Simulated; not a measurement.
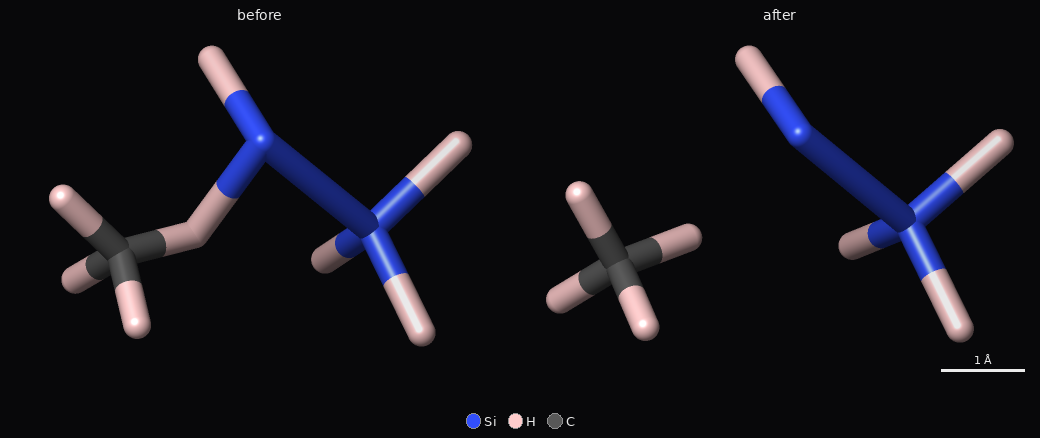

The structure of CH$_{8}$Si$_{2}$ (started from a transition state, displaced along its imaginary mode) before (left) and after (right) a relaxation, at one scale.

The picture is a stick view, seen at a tilt.

All numbers below come from RKS PBE0-D4/def2-TZVP. (force threshold 0.005 eV/Å; at most 200 steps)

### Describe what moved and what it gained.

The atom that moves furthest after the best rigid fit is an H atom (0.52 Å). Largest moves by element: H 0.52 Å, C 0.30 Å, Si 0.23 Å. Some distances before and after: C–Si 2.211 → 2.718 Å, H–Si 1.706 → 2.073 Å, C–H 1.147 → 1.113 Å, C–H 1.102 → 1.087 Å. Among the angles between lasting bonds that change: H–C–H 131.5° → 112.5°, H–C–H 88.1° → 102.7°, Si–Si–H 122.9° → 117.1°. Over 11 accepted moves (13 points after the start) the energy falls by 0.407 eV. Largest force component: 1.4 eV/Å at the start, 0.0047 eV/Å at the end. The line search rejected the trial steps at points 3, 9 of the run, counted from 0.

Timing: the PBE0-D4/def2-TZVP run behind this (11 atoms in its input) needed 19 s of wall time on 4 threads of Arm Neoverse V2. Command: `dft run in.yaml --threads 4 --pin off --events-out ev --progress --plain --max-ram 9574MiB`. The host was shared, so the time is rough. The program was a development build.
